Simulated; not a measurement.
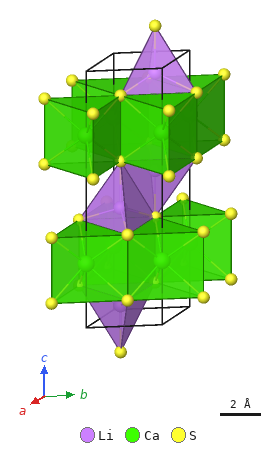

This is the input geometry for a relaxation of a crystal of Li$_{2}$CaS$_{2}$ (built on the Sc2SO2-194 type type). The picture is a polyhedral view of the cell of the calculation, seen slightly off an axis.

The calculation used DFT, r2SCAN+rVV10, plane waves, PAW.

The input:
```yaml
crystal:
  lattice:
    - [3.9254510845, 0.0, 0.0]
    - [-1.9627255423, 3.3995403605, 0.0]
    - [0.0, 0.0, 13.5222058927]
  atoms:
    - { symbol: Li, position: [0.3333333333, 0.6666666667, 0.5598858485] }
    - { symbol: Li, position: [0.6666666667, 0.3333333333, 0.0598858485] }
    - { symbol: Li, position: [0.6666666667, 0.3333333333, 0.4401141515] }
    - { symbol: Li, position: [0.3333333333, 0.6666666667, 0.9401141515] }
    - { symbol: Ca, position: [0.0, 0.0, 0.25] }
    - { symbol: Ca, position: [0.0, 0.0, 0.75] }
    - { symbol: S, position: [0.6666666667, 0.3333333333, 0.6221628553] }
    - { symbol: S, position: [0.3333333333, 0.6666666667, 0.1221628553] }
    - { symbol: S, position: [0.3333333333, 0.6666666667, 0.3778371447] }
    - { symbol: S, position: [0.6666666667, 0.3333333333, 0.8778371447] }
kpoints:
  mp_grid: { grid: [12, 12, 2] }
hamiltonian:
  xc: r2scan
  dispersion: rvv10
scf:
  occupations: { method: fermi_dirac, width: 0.03 }
relax:
  f_tol: 0.01
  cell: {}
  max_steps: 120
```

Run as
```bash
dft run input.yaml --threads 4 --pin off --max-ram 4608MiB --backend cpu --events-out ev --progress --plain --runs-dir out
```

Question: Predict the outcome.

Answer: The largest moves relative to the cell, 0.007 Å, are those of S7, S8, S9 and S10. S7 goes along −c. Largest moves by element: S 0.007 Å, Li 0.002 Å. Ca stays in place. The drawn cell changes as follows: a = b 3.925 → 3.945 Å (+0.5 %), c 13.522 → 13.603 Å (+0.6 %); the volume changes by +1.6 %. Near-neighbour distances that change, for instance: Ca5–S8 2.850 → 2.870 Å, Li1–S7 2.418 → 2.428 Å, Li1–S9 2.462 → 2.467 Å. The space group stays P6_3/mmc (No. 194). Over 3 accepted moves (5 points after the start) the energy falls by 9.6 meV per cell of the calculation. Largest force component: 0.098 eV/Å at the start, 0.0022 eV/Å at the end. Pressure: 0.91 GPa at the start and 0.00 GPa at the end. The line search rejected the trial step at point 1 of the run. At 1 point the geometry stayed and the basis and grid were re-selected for the new cell (energy shift of 0.3 meV per cell of the calculation at most each time). Cost: 45 s on 4 threads of Arm Neoverse V2 (shared host), peak memory 1.2 GiB.

Step by step:

```json
{"step": "0", "E − E(0), meV/atom": "0.00", "largest force component, eV/Å": "0.0978", "pressure, GPa": "0.91", "volume, Å³/atom": "18.045", "note": ""}
{"step": "1", "E − E(0), meV/atom": "1.00", "largest force component, eV/Å": "0.2470", "pressure, GPa": "-0.55", "volume, Å³/atom": "18.481", "note": "rejected"}
{"step": "2", "E − E(0), meV/atom": "-0.69", "largest force component, eV/Å": "0.0701", "pressure, GPa": "-0.28", "volume, Å³/atom": "18.454", "note": ""}
{"step": "3", "E − E(0), meV/atom": "-0.93", "largest force component, eV/Å": "0.0103", "pressure, GPa": "-0.01", "volume, Å³/atom": "18.336", "note": ""}
{"step": "4", "E − E(0), meV/atom": "-0.93", "largest force component, eV/Å": "0.0022", "pressure, GPa": "0.00", "volume, Å³/atom": "18.335", "note": ""}
{"step": "5", "E − E(0), meV/atom": "-0.96", "largest force component, eV/Å": "0.0022", "pressure, GPa": "0.00", "volume, Å³/atom": "18.335", "note": "same geometry, new basis"}
```

Final geometry:

```
CELL_PARAMETERS angstrom
3.94507 0.00000 0.00000
-1.97253 3.41653 0.00000
0.00000 0.00000 13.60344
ATOMIC_POSITIONS crystal
Li 0.33333 0.66667 0.55971
Li 0.66667 0.33333 0.05971
Li 0.66667 0.33333 0.44029
Li 0.33333 0.66667 0.94029
Ca 0.00000 0.00000 0.25000
Ca 0.00000 0.00000 0.75000
S 0.66667 0.33333 0.62163
S 0.33333 0.66667 0.12163
S 0.33333 0.66667 0.37837
S 0.66667 0.33333 0.87837
```
